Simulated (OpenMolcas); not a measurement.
# SiN2H6O (SMILES N[SiH](N)O): a chain of runs, part 2 of 4

OpenMolcas 26.06. The steps go on from the part before.

**4. The energy along one coordinate at CASPT2(2,2)/ANO-RCC-VDZP (DKH2, RICD fitting, ipea shift 0.25 Eh, pt2 variant SS) (run 3)**

File step3.input:

```
>>> EXPORT MOLCAS_PRINT=2
>>> COPY $CurrDir/step2.RasOrb $Project.RasOrb
>>> ForEach K in (1, 2, 3, 4, 5, 6, 7, 8, 9)
&GATEWAY
Coord
$CurrDir/point$K.xyz
Basis
ANO-RCC-VDZP
Group
NoSym
RICD
&SEWARD
&RASSCF
FileOrb
$Project.RasOrb
Spin
1
Nactel
2 0 0
Inactive
20
Ras2
2
OrbListing
Nothing
&CASPT2
Imaginary
0.2
Frozen
8
>>> EndDo
```

Command:

```console
$ export MOLCAS_MEM=1860
$ pymolcas step3.input > step3.log
```

The program printed:

```text
--- Start Module: gateway ---

                                              &GATEWAY

                       available to each process: 1.9 GB of memory, 1 thread

++    Symmetry information:
      ---------------------

                    Character Table for C1

                             E
                    a        1  x, y, xy, Rz, z, xz, Ry, yz, Rx, I
--

++    Basis set information:
      ----------------------

      Basis set label: N.ANO-RCC...3S2P1D.

      Electronic valence basis set:
      ------------------
      Associated Effective Charge   7.000000 au
      Associated Actual Charge      7.000000 au
      Nuclear Model: Point charge

      Shell  nPrim  nBasis  Cartesian Spherical Contaminant
         s      14       3        X
         p       9       2        X
         d       4       1                 X

      Basis set label: SI.ANO-RCC...4S3P1D.

      Electronic valence basis set:
      ------------------
      Associated Effective Charge  14.000000 au
      Associated Actual Charge     14.000000 au
      Nuclear Model: Point charge

      Shell  nPrim  nBasis  Cartesian Spherical Contaminant
         s      17       4        X
         p      12       3        X
         d       5       1                 X

      Basis set label: N.ANO-RCC...3S2P1D.

      Electronic valence basis set:
      ------------------
      Associated Effective Charge   7.000000 au
      Associated Actual Charge      7.000000 au
      Nuclear Model: Point charge

      Shell  nPrim  nBasis  Cartesian Spherical Contaminant
         s      14       3        X
         p       9       2        X
         d       4       1                 X

      Basis set label: O.ANO-RCC...3S2P1D.

      Electronic valence basis set:
      ------------------
      Associated Effective Charge   8.000000 au
      Associated Actual Charge      8.000000 au
      Nuclear Model: Point charge

      Shell  nPrim  nBasis  Cartesian Spherical Contaminant
         s      14       3        X
         p       9       2        X
         d       4       1                 X

      Basis set label: H.ANO-RCC...2S1P.

      Electronic valence basis set:
      ------------------
      Associated Effective Charge   1.000000 au
      Associated Actual Charge      1.000000 au
      Nuclear Model: Point charge

      Shell  nPrim  nBasis  Cartesian Spherical Contaminant
         s       8       2        X
         p       4       1        X
--

++    Molecular structure info:
      -------------------------

                    ************************************************
                    **** Cartesian Coordinates / bohr, angstrom ****
                    ************************************************

     Center  Label                x              y              z                     x              y              z
        1      N1              -1.436152       2.452479      -0.366962             -0.759979       1.297796      -0.194188
        2      SI2              0.959643       0.317466       0.058037              0.507821       0.167996       0.030712
        3      N3              -0.440455      -2.206263       1.494796             -0.233079      -1.167504       0.791012
[... 6 lines of this table left out ...]
       10      H10              1.202472      -0.444282      -4.106352              0.636321      -0.235104      -2.172988

                    ***************************************
                    *    InterNuclear Distances / bohr    *
                    ***************************************

               1 N1            2 SI2           3 N3            4 O4            5 H5            6 H6
    1 N1       0.000000
    2 SI2      3.237088        0.000000
    3 N3       5.114825        3.223935        0.000000
    4 O4       5.092331        3.114729        5.469844        0.000000
[... 5 lines of this table left out ...]
   10 H10      5.416327        4.240444        6.097266        1.811901        5.640281        7.216671

               7 H7            8 H8            9 H9           10 H10
    7 H7       0.000000
    8 H8       6.594314        0.000000
    9 H9       5.248402        3.152479        0.000000
   10 H10      6.271820        6.464542        7.218251        0.000000

                    *******************************************
                    *    InterNuclear Distances / angstrom    *
                    *******************************************

               1 N1            2 SI2           3 N3            4 O4            5 H5            6 H6
    1 N1       0.000000
    2 SI2      1.712993        0.000000
    3 N3       2.706649        1.706033        0.000000
    4 O4       2.694745        1.648244        2.894517        0.000000
[... 5 lines of this table left out ...]
   10 H10      2.866197        2.243946        3.226534        0.958817        2.984708        3.818898

               7 H7            8 H8            9 H9           10 H10
    7 H7       0.000000
    8 H8       3.489561        0.000000
    9 H9       2.777335        1.668220        0.000000
   10 H10      3.318904        3.420888        3.819734        0.000000

                    **************************************
                    *    Valence Bond Angles / degree    *
                    **************************************
                          Atom centers                 Phi
                      5 H5       1 N1       6 H6       111.28
                      8 H8       3 N3       9 H9       111.94
                      1 N1       5 H5       6 H6        36.43
                      1 N1       6 H6       5 H5        32.29
--

[... 143 lines left out ...]
      Convergence after 12 iterations
[... 12 lines left out ...]
      conf/sym  11     Coeff  Weight
[... 14 lines left out ...]
      RASSCF energy for state  1                   -477.10540126
[... 42 lines left out ...]
      Dipole Moment (debye):
[... 111 lines left out ...]
      Imaginary shift                            0.20
[... 51 lines left out ...]
      Total energy:            -477.7455081486
[... 304 lines left out ...]
                                         RASSCF iterations: Energy and convergence statistics
[... 21 lines left out ...]
      energy=    -477.117464
[... 11 lines left out ...]
++    Final optimization conditions:
[... 17 lines left out ...]
      Von Neumann Entropy (Root   1) =  0.06960
[... 97 lines left out ...]
 ###    WARNING: User changed nr of frozen orbitals.                         ###
[... 89 lines left out ...]
      Reference energy:        -477.1174641532
[... 239 lines left out ...]
      Nuclear repulsion energy =  186.10789791
[... 89 lines left out ...]
      printout of CI-coefficients larger than  0.05 for root  1
[... 9 lines left out ...]
      *                                                    Final results                                                     *
[... 19 lines left out ...]
::    RASSCF root number  1 Total energy:   -477.11147320
[... 86 lines left out ...]
      Spin density orbitals for root   1 are written to the SPDORB.1 file
[... 99 lines left out ...]
  FINAL CASPT2 RESULT:
[... 25 lines left out ...]
::    CASPT2 Root  1     Total energy:   -477.75105049
[... 302 lines left out ...]
      Note: transformation to natural orbitals
[... 8 lines left out ...]
      Natural orbitals and occupation numbers for root  1
[... 20 lines left out ...]
      Final state energy(ies):
[... 88 lines left out ...]
      Natural orbitals for root   1 are written to the RASORB.1 file
[... 72 lines left out ...]
 Compute H0 matrices for state    1
[... 34 lines left out ...]
      Reference weight:           0.83490
[... 312 lines left out ...]
      Convergence after 14 iterations
[... 12 lines left out ...]
      conf/sym  11     Coeff  Weight
[... 14 lines left out ...]
      RASSCF energy for state  1                   -477.04726573
[... 42 lines left out ...]
      Dipole Moment (debye):
[... 110 lines left out ...]
      Imaginary shift                            0.20
[... 50 lines left out ...]
      Total energy:            -477.6839239517
[... 303 lines left out ...]
                                         RASSCF iterations: Energy and convergence statistics
[... 21 lines left out ...]
      energy=    -477.003292
[... 11 lines left out ...]
++    Final optimization conditions:
[... 17 lines left out ...]
      Von Neumann Entropy (Root   1) =  0.40612
[... 97 lines left out ...]
 ###    WARNING: User changed nr of frozen orbitals.                         ###
[... 87 lines left out ...]
      Reference energy:        -477.0032920214
[... 238 lines left out ...]
      Nuclear repulsion energy =  183.31851342
[... 89 lines left out ...]
      printout of CI-coefficients larger than  0.05 for root  1
[... 9 lines left out ...]
      *                                                    Final results                                                     *
[... 19 lines left out ...]
::    RASSCF root number  1 Total energy:   -476.96892567
[... 86 lines left out ...]
      Spin density orbitals for root   1 are written to the SPDORB.1 file
[... 97 lines left out ...]
  FINAL CASPT2 RESULT:
[... 25 lines left out ...]
::    CASPT2 Root  1     Total energy:   -477.59693177
[... 301 lines left out ...]
      Note: transformation to natural orbitals
[... 8 lines left out ...]
      Natural orbitals and occupation numbers for root  1
[... 20 lines left out ...]
      Final state energy(ies):
[... 88 lines left out ...]
      Natural orbitals for root   1 are written to the RASORB.1 file
[... 72 lines left out ...]
 Compute H0 matrices for state    1
[... 32 lines left out ...]
      Reference weight:           0.83746
[... 311 lines left out ...]
      Convergence after 13 iterations
[... 12 lines left out ...]
      conf/sym  11     Coeff  Weight
[... 14 lines left out ...]
      RASSCF energy for state  1                   -476.94843764
[... 42 lines left out ...]
      Dipole Moment (debye):
[... 22 lines left out ...]
                   N1       SI2      N3       O4       H5       H6       H7       H8       H9       H10
      Nuclear      7.0000  14.0000   7.0000   8.0000   1.0000   1.0000   1.0000   1.0000   1.0000   1.0000
      Electronic  -7.5742 -12.7166  -7.7743  -8.7979  -1.0010  -0.7696  -1.1678  -0.7761  -0.7657  -0.6568

      Total       -0.5742   1.2834  -0.7743  -0.7979  -0.0010   0.2304  -0.1678   0.2239   0.2343   0.3432
--

      Natural Bond Order analysis for root number:  1

++    Natural Bond Order analysis
      ---------------------------
      Based on LoProp computed density
      -------------------------------------------------------------------------------------
      Atom A       Atom B       Bond Order
        SI2          H7             0.782
      -------------------------------------------------------------------------------------
      NBO located      1.564 electrons involved in    1 bonds.
      NBO located      0.999 non-bonded electrons on atom N1
      NBO located      0.949 non-bonded electrons on atom SI2
      NBO located      1.000 non-bonded electrons on atom SI2
      NBO located      0.997 non-bonded electrons on atom SI2
      NBO located      0.998 non-bonded electrons on atom SI2
      NBO located      0.998 non-bonded electrons on atom SI2
      NBO located      1.000 non-bonded electrons on atom N3
      NBO located      0.912 non-bonded electrons on atom N3
      NBO located      0.999 non-bonded electrons on atom O4
      NBO located      0.906 non-bonded electrons on atom O4
      The remaining   12.687 electrons are to be considered as diffuse
--

--

      Average orbitals are written to the RASORB file
      Natural orbitals for root   1 are written to the RASORB.1 file
      Spin density orbitals for root   1 are written to the SPDORB.1 file

--- Stop Module: rasscf /rc=_RC_ALL_IS_WELL_ ---
--- Module rasscf spent 5 seconds ---

--- Start Module: caspt2 ---

                                              &CASPT2

                       available to each process: 1.9 GB of memory, 1 thread

 ###############################################################################
 ###    WARNING: User changed nr of frozen orbitals.                         ###
 ###############################################################################

++    Wave function specifications:
      -----------------------------

      Number of closed shell electrons          24
      Number of electrons in active shells       2
      Max number of holes in RAS1 space          0
      Max number of electrons in RAS3 space      0
      Number of inactive orbitals               12
      Number of active orbitals                  2
      Number of secondary orbitals              68
      Spin quantum number                      0.0
      State symmetry                             1
      Number of CSFs                             3
      Number of CASSCF root(s) available         1
      CASPT2 state passed to geometry opt.       1
      A file JOBMIX will be created
      This is a CASSCF or RASSCF reference function
--

++    Orbital specifications:
      -----------------------

      Symmetry species                           1
                                                 a
      Frozen orbitals                            8
      Inactive orbitals                         12
      Active orbitals                            2
      Secondary orbitals                        68
      Deleted orbitals                           0
      Number of basis functions                 90
--

++    CASPT2 specifications:
      ----------------------

      Type of calculation                        SS-CASPT2
      Fock operator                              state-specific
      IPEA shift                                 0.25
      Real shift                                 0.00
      Imaginary shift                            0.20
      The input orbitals will be transformed to quasi-canonical
--

--------------------------------------------------------------------------------
 Estimated memory requirements:
  POLY3 :                   250070
  RHS:                      642872
  SIGMA :                   615976
  PRPCTL:                        0
 Available workspace:    232484812

++ CASPT2 computation for group   1

********************************************************************************
 Multi-State initialization phase begins for group   1
--------------------------------------------------------------------------------
********************************************************************************
 Compute H0 matrices for state    1
--------------------------------------------------------------------------------
--------------------------------------------------------------------------------
 H0 matrices have been computed.

********************************************************************************
  CASPT2 EQUATION SOLUTION
--------------------------------------------------------------------------------

  Total nr of CASPT2 parameters:
   Before reduction:      480680
   After  reduction:      469744

 Variance of |WF0>:       2.3018613639

 The contributions to the second order correlation energy in atomic units.
-----------------------------------------------------------------------------------------------------------------------------
  IT.      VJTU        VJTI        ATVX        AIVX        VJAI        BVAT        BJAT        BJAI        TOTAL       RNORM
-----------------------------------------------------------------------------------------------------------------------------
   1     0.000000   -0.000024    0.000000   -0.007844   -0.010546   -0.000124   -0.042209   -0.555758   -0.616506    0.000984
   2     0.000000   -0.000025    0.000000   -0.007868   -0.010552   -0.000124   -0.042254   -0.555767   -0.616590    0.000108
   3     0.000000   -0.000025    0.000000   -0.007869   -0.010552   -0.000124   -0.042255   -0.555767   -0.616591    0.000021
   4     0.000000   -0.000025    0.000000   -0.007869   -0.010552   -0.000124   -0.042254   -0.555767   -0.616590    0.000002
-----------------------------------------------------------------------------------------------------------------------------

  FINAL CASPT2 RESULT:

      Reference energy:        -476.9484376353
      E2 (Non-variational):      -0.6165897803
      Shift correction:          -0.0027742178
      E2 (Variational):          -0.6193639981
      Total energy:            -477.5678016334
      Residual norm:              0.0000002431
      Reference weight:           0.83869

      Contributions to the CASPT2 correlation energy
      Active & Virtual Only:         -0.0001237958
      One Inactive Excited:          -0.0501229395
      Two Inactive Excited:          -0.5663430450

++ Denominators, etc.
--------------------------------------------------------------------------------------------------------------
 Report on small energy denominators, large coefficients, and large energy contributions.
CASE  SYMM ACTIVE-MIX  NON-ACTIVE INDICES          DENOMINATOR     RHS VALUE       COEFFICIENT     CONTRIBUTION
--

   (Skipping property calculation,
    use PROP keyword to activate)
--

  Total CASPT2 energies:
::    CASPT2 Root  1     Total energy:   -477.56780163

  A NEW JOBIPH FILE NAMED 'JOBMIX' IS PREPARED.
********************************************************************************
--- Stop Module: caspt2 /rc=_RC_ALL_IS_WELL_ ---
--- Module caspt2 spent 1 second ---

>>> END FOREACH

.##################.
.# Happy landing! #.
.##################.

    Timing: Wall=114.76 User=94.84 System=11.60
```

Wall time 1.9 min (1 thread of AMD EPYC 7R43 (Zen 3), shared host); peak memory 0.079 GiB.

The scan, from its lowest point:

```
H5–N1 (Å)  energy (kJ/mol)
    0.906             31.3
    1.007              0.0
    1.108             16.7
    1.259             82.9
    1.460            192.9
    1.712            317.7
    2.014            421.3
    2.417            482.9
    3.021            497.8
```

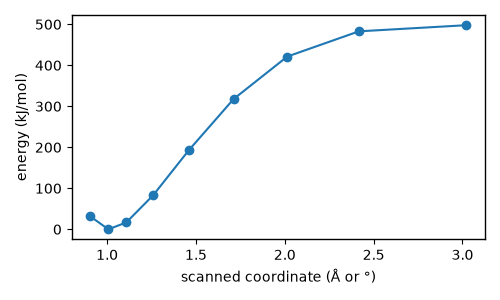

Energy along the scan.

[end of part 2 of 4]
